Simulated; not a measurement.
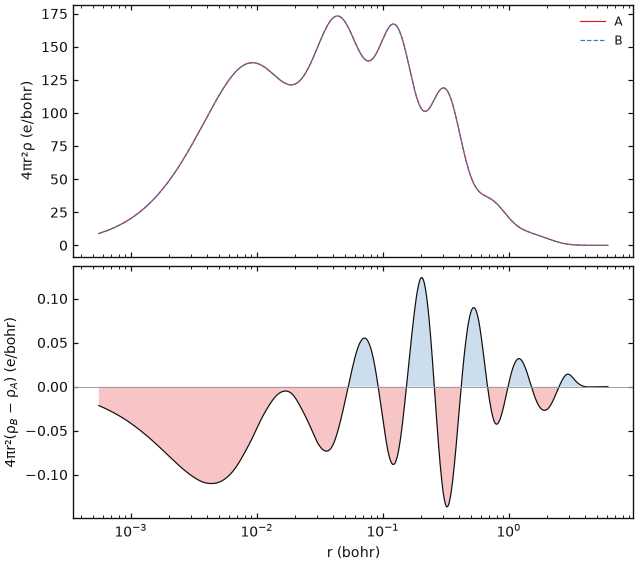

Th³⁺ (Z = 90, 87 electrons) in [Rn] 5f1 (open shells shared over both j by 2j + 1) was computed by two methods: LDA (Perdew-Wang); Wu-Cohen GGA. Both runs are Dirac and spherical. Computed with the in-house radial solver.

The plot shows both radial densities and the radial density of run B less that of run A; on the logarithmic r axis, areas aren't charges.

A is Wu-Cohen GGA and B is LDA (Perdew-Wang).

**Where does the charge move between the methods?**

B holds 0.045 electrons more than A where the difference is positive (most at r = 0.20 bohr) and as many fewer where it is negative (most at r = 0.32 bohr), out of 87 electrons.

Cost: two timed runs behind this needed 0.25 s of wall time each, on one thread (processor not recorded).
